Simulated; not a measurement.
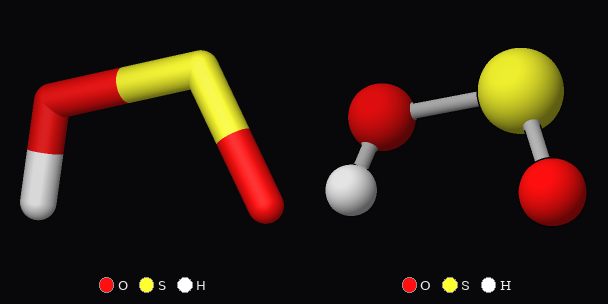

Source: calculation with the program.

The same structure drawn twice, from different directions.

The species is neutral and a spin doublet. Geometry: atoms displaced at random (about 0.015 Å) from a stationary point of GFN2-xTB.

Count the atoms of each element.

Answer. HO₂S, 4 atoms: 1 hydrogen, 2 oxygen and 1 sulfur.

Count the bonded pairs by element.

Answer. 2 O–S, 1 O–H.

The CCSD(T)/def2-TZVPP run behind this (4 atoms in its input) took 76 s on 4 threads (processor not recorded). The program was a development build.
